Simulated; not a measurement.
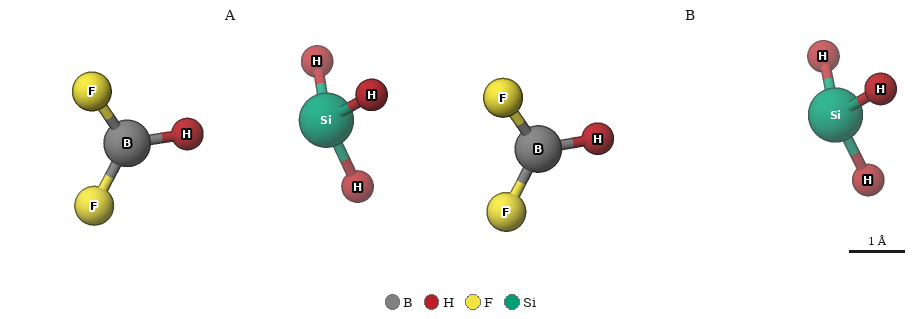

Two geometries of BSiH$_{4}$F$_{2}$ (multiplicity 2), drawn at one scale. One is the start of a relaxation, the other its converged end. Style: ball-and-stick. Shown at a tilt.

The calculation used an electronic-structure code, UHF/def2-SVP. Set-up: collinear spin; force threshold 0.03 eV/Å; at most 50 steps.

Which of the two is the end point?

Structure B is the relaxed one. The run was meant to prepare an end point of a later path (reaction) calculation, from a guessed geometry; whether the relaxed structure still is that end point isn't judged here. The atom that moves furthest after the best rigid fit is an H atom (0.99 Å). Largest moves by element: H 0.99 Å, F 0.95 Å, Si 0.95 Å, B 0.95 Å. Near-neighbour distances that change, for instance: H–Si 1.486 → 1.481 Å. After 9 geometry steps the energy has fallen by 0.203 eV. The largest force component goes from 0.49 to 0.011 eV/Å. Cost: 9.6 s on 2 threads of Arm Neoverse V1, with other jobs on the host, peak memory 0.18 GiB.

Limits of the set-up: the start holds two separate molecules, 2.7 Å apart at their closest, whose relative position is a soft coordinate and is computed without a dispersion correction; Hartree-Fock leaves out electron correlation.
